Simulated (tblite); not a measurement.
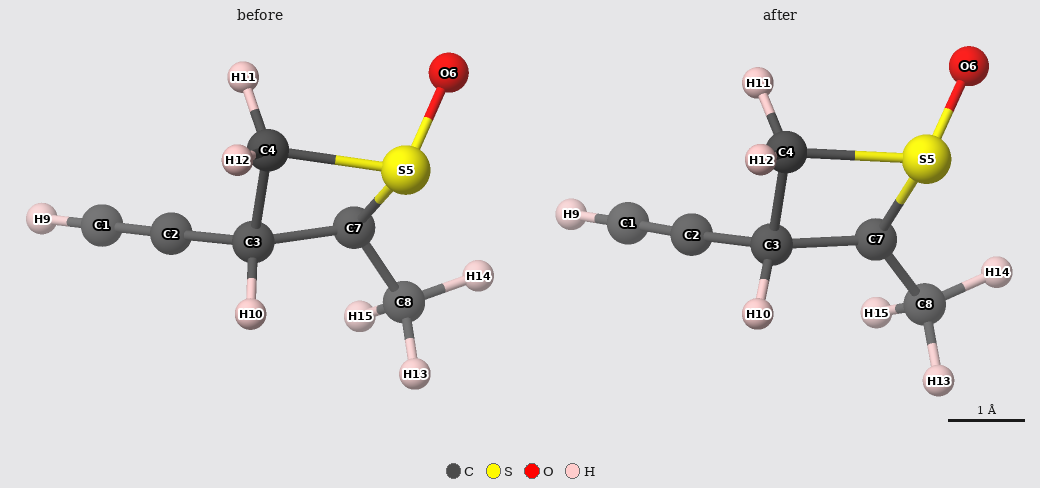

The structure of C6H7OS (multiplicity 2) before (left) and after (right) a relaxation, at one scale.

Style: ball-and-stick. Shown from a free direction.

The calculation used GFN2-xTB geometry optimisation, gas phase in tblite 0.8.0. 

Question: What changed between the two?

Answer: The largest moves after the best rigid fit, 0.20 Å, are those of C7 and H10. Largest moves by element: C 0.20 Å, H 0.20 Å, O 0.15 Å, S 0.15 Å. Near-neighbour distances that change, for instance: S5–C7 1.751 → 1.780 Å, C4–S5 1.850 → 1.877 Å, S5–O6 1.488 → 1.463 Å, C3–C4 1.557 → 1.536 Å. Among the angles between lasting bonds that change: O6–S5–C7 105.6° → 112.4°, C4–S5–O6 106.3° → 112.5°, C3–C7–C8 124.2° → 129.8°. After 62 geometry steps the energy has fallen by 27.4 kJ/mol. Cost: 0.54 s on 1 thread of Intel(R) Xeon(R) Processor @ 2.70GHz, with other jobs on the host.
